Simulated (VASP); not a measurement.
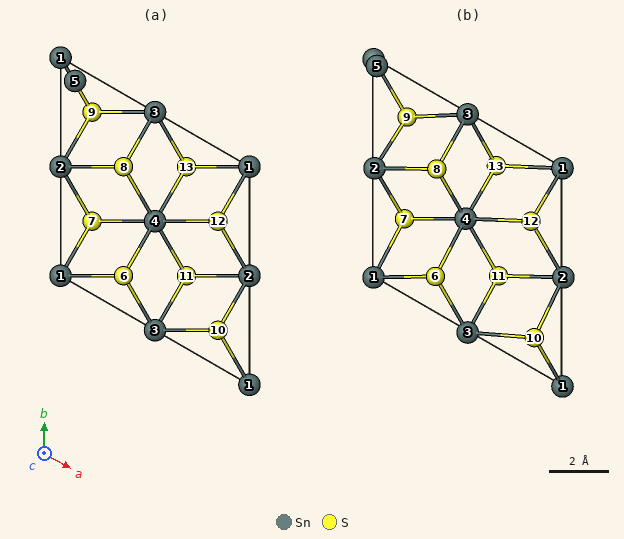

The structure of a slab of composition Sn5S8 before (left) and after (right) a relaxation, at one scale.

Style: ball-and-stick. Shown: the cell of the calculation, outlined in the plane, without the vacuum, along the c axis.

The run lets the atoms move in a fixed cell.

Level of theory: Kohn-Sham DFT of a periodic cell, PBEsol, VASP PAW PBE potentials, recommended in VASP.

The input:
```
SYSTEM = Sn5S8
  PREC = Accurate
  ENCUT = 520
  EDIFF = 1E-6
  ISMEAR = -1
  SIGMA = 0.05
  LREAL = .FALSE.
  LASPH = .TRUE.
  NELM = 100
  ALGO = Fast
  ISIF = 2
  LWAVE = .FALSE.
  LCHARG = .FALSE.
  GGA = PS
  IBRION = 2
  NSW = 45
  EDIFFG = -0.08
```

Run as
```bash
cat potpaw_PBE.64/Sn_d/POTCAR potpaw_PBE.64/S/POTCAR > POTCAR
mpirun -np 1 vasp_std > vasp.out
```

Q: Describe what moved and what it gained.

A: The run was cut off at its time limit before the relaxation converged, so the last structure is only a point on the way. Over 22 geometry steps the energy falls by 0.664 eV per cell of the calculation. Largest force component: 1.8 eV/Å at the start, 0.29 eV/Å at the end. Sn5 moves most relative to the layer's centre: 0.61 Å within the plane. By element the largest moves are Sn 0.61 Å, S 0.31 Å. The cell doesn't change. Among the contacts that change: Sn5–S10 3.508 → 2.692 Å, Sn1–S12 2.582 → 2.782 Å, Sn4–S12 2.582 → 2.726 Å, Sn4–S6 2.582 → 2.708 Å. New bonds form, among them: Sn5–S10 (3.51 → 2.69 Å). Bond angles that change, for instance: S9–Sn1–S10 180.0° → 161.3°, Sn4–S12–Sn5 152.2° → 136.8°, S6–Sn1–S10 91.5° → 78.4°.

Run time: the PBEsol relaxation behind this (13 atoms in its input) was stopped at its time limit after 99 min of wall time on one MPI rank of Intel Xeon 6975P-C (Granite Rapids). The host was shared with other jobs.
